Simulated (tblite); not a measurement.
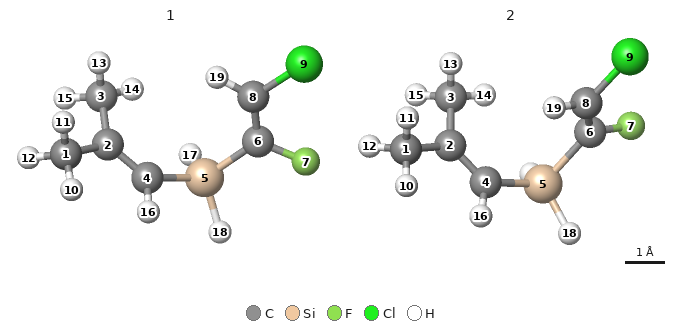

Two geometries of C$_{6}$H$_{10}$ClFSi, drawn at one scale. One is the start of a relaxation, the other its converged end. The picture is a ball-and-stick view, seen at a tilt.

Level of theory: tblite, GFN2-xTB geometry optimisation, gas phase. 

Which of the two is the end point?

Answer. Structure 2 is the relaxed one. The largest move after the best rigid fit is that of F7, 1.34 Å. By element the largest moves are F 1.34 Å, H 1.05 Å, Cl 0.42 Å, C 0.38 Å, Si 0.17 Å. Some distances before and after: Si5–C6 1.830 → 1.904 Å, C4–Si5 1.843 → 1.875 Å, Si5–H17 1.491 → 1.467 Å, C6–C8 1.345 → 1.325 Å. Bond angles that change, for instance: C4–Si5–H17 108.7° → 114.3°, Si5–C4–H16 109.7° → 115.3°, C6–C8–H19 124.5° → 120.2°. Among other motions, groups turn about Si5–C6 by about 50°, C4–Si5 by about 20°. Over 116 geometry steps the energy falls by 0.235 eV.

The GFN2-xTB geometry optimisation behind this (19 atoms in its input) took 0.88 s (wall time) on one thread of Arm Neoverse V2, with a peak memory of 0.18 GiB. The host was shared, so the time is rough.
